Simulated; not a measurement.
**CdF2 (fluorite (111) film, 1 layers): the gap up the ladder of methods**

Wanted: a ladder of band gaps for CdF2 (fluorite (111) film, 1 layers), from density functionals to G0W0.

Program: an electronic-structure code. Level of theory: density functionals, hybrids and G0W0, plane waves, PAW. Results are calculated unless marked as measured.

## (1) The starting structure

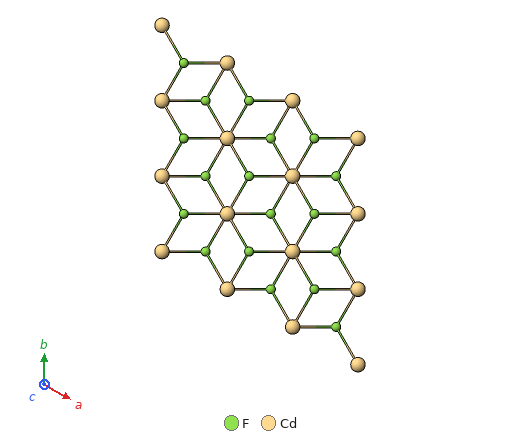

Start, viewed from above; fluorine green, cadmium orange. 3×3×1 cells are drawn. Some periodic images of atoms are drawn too.

The cell holds 3 atoms: 2 F and 1 Cd. Its edges and angles: a = 3.810 Å, b = 3.810 Å, c = 26.100 Å, α = 90.0°, β = 90.0°, γ = 120.0°. It derives from CdF2. Vacuum lies along c.

The structure was relaxed with LDA (ions only). The runs that relaxed it are not among those shown. The default PAW set here is soft_2. Its files were made with PBE. The Coulomb interaction is cut off across the vacuum.

## (2) LDA on the 6×6×1 mesh

Levels along a band path and on the mesh show where this functional puts the band edges.

This step: DFT, LDA, plane waves, PAW.

input.yaml reads:

```yaml
crystal:
  lattice:
    - [3.809891337, 0.0, 0.0]
    - [-1.9049456685, 3.2994626835, 0.0]
    - [0.0, 0.0, 26.1]
  atoms:
    - { symbol: F, position: [0.6666666667, 0.3333333333, 0.4722661405] }
    - { symbol: Cd, position: [0.0, 0.0, 0.5] }
    - { symbol: F, position: [0.3333333333, 0.6666666667, 0.5277338595] }
  periodic: [true, true, false]
kpoints:
  mp_grid: { grid: [6, 6, 1] }
  band_path:
    path:
      - [0, 0, 0]
      - [0.5, 0, 0]
      - [0.3333333333333, 0.3333333333333, 0]
      - [0, 0, 0]
    npoints: 10
hamiltonian:
  xc: lda
scf:
  occupations: { method: fermi_dirac, width: 0.02 }
  n_extra_bands: 5
output:
  eigenvalues: true
  forces: true
  stress: true
  write_density: true
  write_potential: true
  elf: true
  volumetric_format: npy
```

The run is started by

```bash
$ dft run input.yaml --threads 8 --pin off --max-ram 17510MiB --backend cpu --events-out ev --progress --plain --runs-dir out
```

Numbers of over 12 decimals in the logs are rounded to 6 here.

What it wrote:

```text
scf.n_extra_bands = 5 over 17 filled bands (N_el = 34.0): the run solves 22 bands
Engine: dft, aarch64-unknown-linux-gnu
Pseudopotentials: kind: paw
Pseudopotential: F, paw, valence charge 7, recommended cutoff 420 eV (normal), F.paw
Pseudopotential: Cd, paw, valence charge 20, recommended cutoff 420 eV (normal), Cd.paw
Functional definition: SPW92
  exchange = slater_x
  correlation = pw_c
Crystal: 3 atoms, lattice volume = 328.093 Å³
Basis set: ecut = 420 eV, 6411 PW (Γ)
Bands: 22, of which v1, the nominal top of the filled ones, is band 17 counted from 1 (16 counted from 0)
Symmetry: 12 space group operations
Space group: P-3m1 (ITA 164), of the structure as read, at distance tolerance 6.9e-5 Å
k-points: 7 of 36
Non-local potential: F, projectors of the file, l = 0: 2, l = 1: 2, l = 2: 1
Non-local potential: Cd, projectors of the file, l = 0: 3, l = 1: 2, l = 2: 2, l = 3: 1
PAW form: soft (Blöchl's): semilocal exchange-correlation on the pseudo side does not see the compensation charge
PAW frozen core: F, regenerated for the run's functional, and the local potential with it (the file was generated under x = pbe(κ = 0.804, μ = 0.219515), c = pbe(β = 0.066725))
PAW frozen core: Cd, regenerated for the run's functional, and the local potential with it (the file was generated under x = pbe(κ = 0.804, μ = 0.219515), c = pbe(β = 0.066725))
PAW one-centre angular grid: F, 110 points (default); XC on 64 Gauss nodes
PAW one-centre angular grid: Cd, 590 points (default); XC on 64 Gauss nodes
Initial density: superposition of atomic densities (neutral atoms: chi_scale 0, normalization atom), corrected by the library's trained network
Initial wavefunctions: pseudopotential atomic-orbital guess
Functional: x = slater, c = lda
SCF iter   1: F=—  HF=-9705.445763 eV  |F-HF|=—  |Δ(HF+E_count)|=         —  Δρ=7.64e-3  dr2=1.43e-1  ethr=1.77e-3  ⟨swp⟩=9.4  Hψ=958  notcnv=0
preconditioner: auto → none  [insulator: Δε(μ)=2.975 eV  Ē_g=13.856 eV  σ=0.020 eV  W_gap=1.00  n_scr=14 (ndim 8)  ℏωp=10.5 eV  f_vac=0.841  D(μ)=0.00/eV (n_scr^D=0)  ε∞_Penn≈1.6]
SCF iter   2: F=—  HF=-9705.415669 eV  |F-HF|=—  |Δ(HF+E_count)|=   3.01e-2  Δρ=4.92e-3  dr2=4.32e-2  ethr=4.19e-4  ⟨swp⟩=3.1  Hψ=355  notcnv=0  defer=7
SCF iter   3: F=—  HF=-9705.403568 eV  |F-HF|=—  |Δ(HF+E_count)|=   1.21e-2  Δρ=8.14e-4  dr2=1.38e-3  ethr=1.27e-4  ⟨swp⟩=3.0  Hψ=307  notcnv=0  defer=7
SCF iter   4: F=—  HF=-9705.403368 eV  |F-HF|=—  |Δ(HF+E_count)|=   2.00e-4  Δρ=3.08e-4  dr2=1.12e-4  ethr=4.06e-6  ⟨swp⟩=3.3  Hψ=314  notcnv=0  defer=7
SCF iter   5: F=—  HF=-9705.403500 eV  |F-HF|=—  |Δ(HF+E_count)|=   1.32e-4  Δρ=3.13e-5  dr2=1.83e-6  ethr=3.30e-7  ⟨swp⟩=3.9  Hψ=319  notcnv=0  defer=7
SCF iter   6: F=—  HF=-9705.403524 eV  |F-HF|=—  |Δ(HF+E_count)|=   2.37e-5  Δρ=8.62e-6  dr2=1.57e-7  ethr=5.37e-9  ⟨swp⟩=3.4  Hψ=383  notcnv=0  defer=7
SCF iter   7: F=-9705.403525 eV  HF=-9705.403525 eV  |F-HF|=2.72e-9  |Δ(HF+E_count)|=   5.31e-7  Δρ=2.84e-6  dr2=1.51e-8  ethr=2.94e-10  ⟨swp⟩=21.9  Hψ=1427  notcnv=0
SCF 1 converged in 7 iterations: F = -9705.403525 eV  dr2 = 1.51e-8
[...]
NSCF: frozen V_eff on 31 k-points
WARN: The output density's exchange-correlation potential varies sharply where the density is thin. Do not read a vacuum level from v_tot or v_xc, or from such a field of the output density. On a cell that repeats whose density bears no net charge and no dipole along the vacuum's axis use v_es (v_loc + v_h of the components); under efield.dipole_correction with no amplitude use v_es + v_field, which holds any externa [...]
SCF converged after 7 iterations
Free energy (F): -9705.403525 eV
Harris-Foulkes:  -9705.403525 eV  (|F-HF|=2.72e-9)
Internal energy: -9705.403525 eV  (E = F + TS)
E sigma→0 (E₀):  -9705.403525 eV
Fermi energy:    -6.614047 eV
--- Per-component energies (eV) ---
  E_band       = -978.693796
  E_kinetic    = 911.200062
  E_local      = -52507.077160  (includes V_loc(G=0)·N_el)
  E_nonlocal   = 195.353318
  E_hartree    = 25760.058737
  E_xc         = -328.064894
  E_vxc        = -418.825804  (∫ρ·V_xc dr)
  E_paw        = -4324.723471  (= ΣΔE_a)
  E_vpaw       = -679.471376  (= ΣTr[D̂ρ^β])
  E_aug_tail   = 0.004055  (compensation charges beyond the density's cutoff)
  E_ewald      = 20586.852755
  E_core_change = 0.993072  (= ΣΔE_core)
  E_smearing   = -0.000000  (= −TS)
  E_closure    = -0.000000  (closes the sum)
  Σ components = -9705.403525   (vs F -9705.403525, Δ=0.00e0)
--- Forces (eV/Å), atoms counted from 1 ---
  atom   1  F      0.00000000    -0.00000000     0.00054064
  atom   2  Cd     0.00000000     0.00000000     0.00000000
  atom   3  F     -0.00000000     0.00000000    -0.00054064
  max |Σ_I F_I| component: 2.10e-28 eV/Å
--- 2D stress c σ (N/m, compression-positive) ---
       -5.570305       0.000000       0.000000
        0.000000      -5.570305       0.000000
        0.000000       0.000000       0.000000
  P = ½ c Tr σ = -5.5703 N/m
--- Band table (eV; the first three rows and the last of 7) ---
  k-point 0: bands = [... 13 lower, -9.3790, -9.2024, -8.5598, -8.5598, -5.0032, -1.5641 (-1.5641°), -0.0016 (-0.0485°?), 0.2597, ... 1 higher]
  k-point 1: bands = [... 13 lower, -9.4030, -9.0677, -8.5949, -8.4600, -4.3045, -1.2498 (-1.2498°), 0.3559 (0.3181°?), 0.6383, ... 1 higher]
  k-point 2: bands = [... 13 lower, -9.9607, -8.8171, -8.7525, -8.3120, -2.8591, -0.4070 (-0.4069°), 1.1903 (1.1876°), 1.7517, ... 1 higher]
  k-point 6: bands = [... 13 lower, -10.1296, -9.2933, -8.5332, -8.5332, -1.6811, 0.8055, 2.2570, 2.2570, ... 1 higher]
  ° read free of the cell's end (the report's vacuum.weakly_bound_levels)
  °? not known for the slab's own: over its row's bound_up_to_ev there, or no deeper under its free states than its continued_xc_part_ev in size
```

The job ended after 1.4 s (8 threads of Arm Neoverse V1, shared host; peak memory 0.58 GiB; 8.9 s of CPU time).

This step gave:

| Item | Value |
| --- | --- |
| filled bands | 17 |
| gap | 3.245 eV |
| valence top at | M |
| conduction bottom at | Γ |
| least direct gap | 3.557 eV |
| cell height | 26.10 Å |
| thickness between outer atoms | 1.448 Å |
| ionisation potential (top face) | 8.248 eV |
| electron affinity (top face) | 5.003 eV |

Over mesh and path the gap is 3.245 eV, from k = (0.500, 0.000, 0.000) to k = Γ. The least direct gap found is 3.557 eV, at k = Γ. The program's warnings for this run: xc potential rough in thin density.

## (3) LDA+SOC on the 6×6×1 mesh

This run has two-component orbitals with spin-orbit coupling.

This step: DFT, LDA with spin-orbit coupling, plane waves, PAW.

input.yaml, the sections that differ from step 2:

```yaml
kpoints:
  mp_grid: { grid: [6, 6, 1] }
  band_path:
    path: [[0.0, 0.0, 0.0], [0.5, 0.0, 0.0], [0.3333333333, 0.3333333333, 0.0]]
    npoints: 1
scf:
  occupations: { method: fixed }
  n_extra_bands: 10
magnetization:
  noncollinear: true
  spin_orbit: true
output:
  eigenvalues: true
  forces: true
  stress: true
# crystal, hamiltonian: as in step 2
```

What it wrote:

```text
[...]
non-collinear run that drives no moment, with spin-orbit: no starting moment large enough to seed its density (crystal.atoms[].spin), no starting occupations that ask for one, no magnetisation constraint and no magnetic field, so the semilocal B_xc is pinned to zero
Crystal: 3 atoms, lattice volume = 328.093 Å³
Basis set: ecut = 420 eV, 6411 PW (Γ)
Bands: 44, of which v1, the nominal top of the filled ones, is band 34 counted from 1 (33 counted from 0)
Symmetry: 12 space group operations + 12 with time reversal
[...]
k-points: 7 of 36
Projection manifold: j_resolved (fully-relativistic pseudo-atomic orbitals)
[...]
atom   2  Cd     0.00000000     0.00000000     0.00000000
  atom   3  F     -0.00000000     0.00000000    -0.00187245
  max |Σ_I F_I| component: 2.17e-19 eV/Å
--- 2D stress c σ (N/m, compression-positive) ---
       -5.580170       0.000000       0.000000
        0.000000      -5.580170       0.000000
        0.000000       0.000000       0.000000
  P = ½ c Tr σ = -5.5802 N/m
--- Band table (eV; the first three rows and the last of 7) ---
  k-point 0: bands = [... 30 lower, -8.6073, -8.6073, -8.5002, -8.5002, -5.0033, -5.0033, -1.5714 (-1.5714°), -1.5714 (-1.5714°), ... 6 higher]
  k-point 1: bands = [... 30 lower, -8.5988, -8.5988, -8.4476, -8.4476, -4.3051, -4.3051, -1.2575 (-1.2574°), -1.2575 (-1.2574°), ... 6 higher]
  k-point 2: bands = [... 30 lower, -8.7534, -8.7534, -8.3073, -8.3073, -2.8600, -2.8600, -0.4175 (-0.4175°), -0.4175 (-0.4175°), ... 6 higher]
  k-point 6: bands = [... 30 lower, -8.5547, -8.5547, -8.5121, -8.5121, -1.6812, -1.6812, 0.7841, 0.7841, ... 6 higher]
  ° read free of the cell's end (the report's vacuum.weakly_bound_levels)
[key lines of the parts left out:]
SCF converged after 8 iterations
Magnetization: |M| = 0.0000 μB,  M = (+0.0000, +0.0000, +0.0000) μB
Free energy (F): -9708.002861 eV
Fermi energy:    -8.244088 eV
```

Elapsed: 4.9 s, on 8 threads; peak memory 1.4 GiB; 34 s of CPU time.

This step gave:

| Quantity | Value |
| --- | --- |
| gap | 3.241 eV |
| valence top at | M |
| conduction bottom at | Γ |
| least direct gap | 3.497 eV |
| cell height | 26.10 Å |
| thickness between outer atoms | 1.448 Å |
| ionisation potential (top face) | 8.244 eV |
| electron affinity (top face) | 5.003 eV |

Over mesh and listed points the gap is 3.241 eV, from k = (0.500, 0.000, 0.000) to k = Γ. The least direct gap found is 3.497 eV, at k = Γ. LDA+SOC against LDA: 3.241 − 3.245 = −0.004 eV, with the same mesh, set of files (read in its fully relativistic form for the spin-orbit run) and cutoff, and both edges at the same k points. The spin-orbit run sees mesh and listed points alone, so its gap is an upper bound: the coupling can move an edge off these points, and the change over the zone, its sign included where it is small, is not known.

## (4) HSE06 on the 6×6×1 mesh

HSE06 mixes in a quarter of exact exchange at short range.

This step: DFT, HSE06, plane waves, PAW.

Edit input.yaml of step 3 so:

```diff
@@ -16,12 +16,7 @@
 hamiltonian:
-  xc: lda
+  xc: hse06
 scf:
   occupations: { method: fixed }
-  n_extra_bands: 10
-magnetization:
-  noncollinear: true
-  spin_orbit: true
+  n_extra_bands: 5
 output:
   eigenvalues: true
-  forces: true
-  stress: true
```

What it wrote:

```text
[...]
davidson cushion auto → on  (no smearing: the cushion is to keep the highest requested band from converging to the state above it; pin scf.eigensolver.cushion to override)
Crystal: 3 atoms, lattice volume = 328.093 Å³
Basis set: ecut = 420 eV, 6411 PW (Γ)
Bands: 22, of which v1, the nominal top of the filled ones, is band 17 counted from 1 (16 counted from 0)
[... 1 set-up line as in the run before ...]
[...]
k-points: 7 of 36
[...]
k-point 0: bands = [... 13 lower, -10.2684, -10.2229, -9.5363, -9.5363, -3.7808, -0.8976, 0.0735, 0.3524, ... 1 higher]
  k-point 1: bands = [... 13 lower, -10.4460, -10.0935, -9.5489, -9.3986, -3.0838, -0.5587, 0.4485, 0.7299, ... 1 higher]
  k-point 2: bands = [... 13 lower, -10.9745, -9.8602, -9.7312, -9.2225, -1.5511, 0.3922, 1.5148, 1.8458, ... 1 higher]
  k-point 6: bands = [... 13 lower, -11.1439, -10.1854, -9.5279, -9.5279, -0.1738, 1.8828, 3.2592, 3.2592, ... 1 higher]
  the weakly bound empty levels are not read free of the cell's end (exact_exchange)
[key lines of the parts left out:]
Free energy (F): -9875.036949 eV
Fermi energy:    -9.152211 eV
```

Wall time 26 s (8 threads); peak memory 4.1 GiB; 3.1 min of CPU time.

This step gave:

* gap: 5.371 eV
* valence top at: M
* conduction bottom at: Γ
* least direct gap: 5.755 eV
* ionisation potential (top face): 9.152 eV
* electron affinity (top face): 3.781 eV
* exact-exchange fraction: 0.25

Over mesh and listed points the gap is 5.371 eV, from k = (0.500, 0.000, 0.000) to k = Γ. The least direct gap found is 5.755 eV, at k = Γ. HSE06 against LDA: 5.371 − 3.245 = +2.126 eV, with the same mesh, files and cutoff, and both edges at the same k points.

## (5) G0W0@LDA, 6×6×1 mesh, 390 empty bands, screening to 65 eV

G0W0 replaces the xc potential by a self-energy built once from the orbitals of the start. Levels are corrected in the window of bands that the input names, at points of the mesh.

This step: G0W0 on LDA, plane waves, PAW.

Edit input.yaml of step 4 so:

```diff
@@ -12,11 +12,12 @@
   mp_grid: { grid: [6, 6, 1] }
-  band_path:
-    path: [[0.0, 0.0, 0.0], [0.5, 0.0, 0.0], [0.3333333333, 0.3333333333, 0.0]]
-    npoints: 1
 hamiltonian:
-  xc: hse06
+  xc: lda
 scf:
   occupations: { method: fixed }
-  n_extra_bands: 5
-output:
-  eigenvalues: true
+  convergence: { dr2_threshold: 1.0e-10 }
+gw:
+  n_empty_bands: 390
+  ecut_chi: 65.0
+  qp_bands: [v2, c2]
+  qp_kpoints: band_edges
+  screening: { model: contour_deformation }
```

What it wrote:

```text
[...]
Crystal: 3 atoms, lattice volume = 328.093 Å³
Basis set: ecut = 420 eV, 6411 PW (Γ)
Bands: 21, of which v1, the nominal top of the filled ones, is band 17 counted from 1 (16 counted from 0)
[... 1 set-up line as in the run before ...]
[...]
k-points: 7 of 36
[...]
5    19      0.2924    -4.2329    -2.6936    -8.6353  0.8581     2.0596     2.0011  root
     6    16     -8.5333   -31.9017     5.7005   -24.3732  0.7460   -10.4567   -10.3613  root
     6    17     -8.5333   -31.9017     5.7005   -24.3732  0.7460   -10.4567   -10.3613  root
     6    18     -1.6811   -11.9597    -3.3481   -17.7119  0.8142     0.8686     0.7229  root ?
     6    19      0.8054    -4.5891    -2.9629    -9.3699  0.8357     2.6691     2.6233  root
[key lines of the parts left out:]
SCF converged after 8 iterations
Free energy (F): -9705.403525 eV
Fermi energy:    -8.248549 eV
```

It took 63 s on 8 threads; peak memory 3.4 GiB.

This step gave:

* bands summed: 407
* plane waves in the screening matrix: 425
* G0W0 gap over the corrected points: 6.880 eV
* k of the valence top: 0, -0.5, 0
* k of the conduction bottom: 0, 0, 0
* starting gap on the mesh: 3.245 eV
* Z at the valence top: 0.7628
* Z at the conduction bottom: 0.8604
* least direct G0W0 gap over the corrected points: 7.289 eV

Over all 7 irreducible mesh points the G0W0 gap is 6.880 eV, from k = (0.000, -0.500, 0.000) to k = Γ. The LDA gap of this run on the mesh is 3.245 eV. The two states that bound the G0W0 gap lie that far apart at the start, so the correction of the gap is 6.880 − 3.245 = +3.635 eV. The program marks 5 of the 28 corrected levels as in doubt (energies apart), neither edge state among them.

## (6) Gap and time by level

Each gap is the least one over the points named; times are wall times on shared hosts, not benchmarks. A G0W0 time includes the run's own self-consistent start. Runs with listed points see these and the mesh alone, so an edge that moves elsewhere is missed. Rows marked * are further runs, not shown as steps, whose inputs differ from the G0W0 step on the same start in the columns given; solver thresholds can differ too. Rows marked ? have an edge level that the program doubts. Symmetry makes (0.500, 0.000, 0.000) and (0.000, -0.500, 0.000) one point.

```csv
level,mesh,"files, cutoff","bands summed, screening",points,gap (eV),valence top,conduction bottom,least direct gap (eV),time
LDA,6×6×1,"soft_2 PAW, 420 eV",-,mesh and path,3.245,"(0.500, 0.000, 0.000)",Γ,3.557,1.4 s
LDA+SOC,6×6×1,"soft_2 PAW, 420 eV",-,mesh and listed points,3.241,"(0.500, 0.000, 0.000)",Γ,3.497,4.9 s
HSE06,6×6×1,"soft_2 PAW, 420 eV",-,mesh and listed points,5.371,"(0.500, 0.000, 0.000)",Γ,5.755,26 s
G0W0@LDA*?,6×6×1,"soft_2 PAW, 420 eV","177, 36 eV",all 7 irreducible mesh points,7.461,"(0.000, -0.500, 0.000)",Γ,7.830,15 s
G0W0@LDA,6×6×1,"soft_2 PAW, 420 eV","407, 65 eV",all 7 irreducible mesh points,6.880,"(0.000, -0.500, 0.000)",Γ,7.289,63 s
```

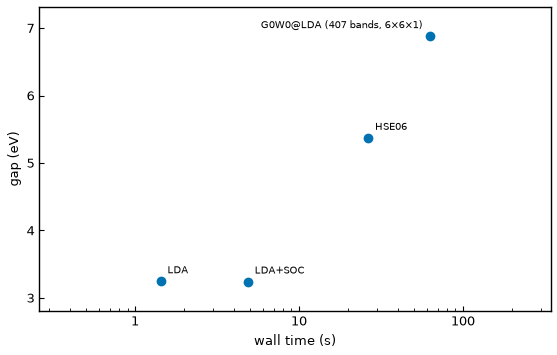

Gap against wall time for the runs shown as steps.

## (7) Results

```
LDA, over mesh and path                                         : 3.245 eV
LDA+SOC, over mesh and listed points                            : 3.241 eV
HSE06, over mesh and listed points                              : 5.371 eV
G0W0@LDA (407 bands, 6×6×1), over all 7 irreducible mesh points : 6.880 eV
known limits                                                    : finite bands, screening cutoff and k mesh; no spin-orbit coupling in G0W0; d shells not analysed; screening cutoff under 40 eV in some runs
```

What this shows: The rows run from 3.241 eV (LDA+SOC) to 7.461 eV (G0W0@LDA (177 bands, 6×6×1)). They differ in bands and screening cutoff of G0W0 and the points over which the gap was sought as well as in level, so only pairs that share these are like for like. LDA+SOC against LDA: 3.241 − 3.245 = −0.004 eV, with the same mesh, set of files (read in its fully relativistic form for the spin-orbit run) and cutoff, and both edges at the same k points. The spin-orbit run sees mesh and listed points alone, so its gap is an upper bound: the coupling can move an edge off these points, and the change over the zone, its sign included where it is small, is not known. HSE06 against LDA: 5.371 − 3.245 = +2.126 eV, with the same mesh, files and cutoff, and both edges at the same k points. G0W0@LDA (407 bands, 6×6×1) moves the gap of its own start on the mesh by 6.880 − 3.245 = +3.635 eV, between the same two levels. Both edges that LDA shows over mesh and path lie at k points where levels were corrected. Levels at other points were not corrected, so a lower G0W0 gap elsewhere in the zone is not ruled out. What spin-orbit coupling does to the G0W0 levels was not computed, so no sum with the G0W0 gap is formed. For G0W0@LDA: from 177 bands and 36 eV to 407 bands and 65 eV the gap moves by 6.880 − 7.461 = −0.581 eV; bands and screening cutoff rise together, so their parts are not told apart. Two runs can't test a law of convergence, so the limit is not known. For G0W0@LDA (407 bands, 6×6×1): the program marks 5 of the 28 corrected levels as in doubt (energies apart), neither edge state among them. The G0W0 runs are scalar-relativistic. One-shot GW is known to converge slowly in bands for compounds with shallow d shells. The cell holds Cd; the filling of the d shell and its place against the gap were not analysed here. No pair of G0W0 runs that differ in the mesh alone is shown (6×6×1 is a supercell whose nearest images lie 23 Å apart), so the error from the mesh is not known here. G0W0 is shown with one set of atomic data (soft_2 PAW), so the error from the files is not known here. A screening cutoff under 40 eV is crude: G0W0@LDA with 177 bands at 36 eV.

[Paths, hosts, dates, memory and timing lines, banners, echoed tables and standing remarks are left out of the program output.]

[Logs are printed without paths, hosts, clocks, repeated set-up lines and the standing remarks that a program may print on its own settings, such as how far it seeks lower states.]

[Runs of the session that timed out or met a known fault of the program may be left out.]

[Cells called generated may have been cut or substituted from an entry of the Crystallography Open Database or the Materials Project.]

[Hosts, paths, dates, database ids (printed as entryN), source tags and the programs' standing remarks are cut or masked in the printed files.]
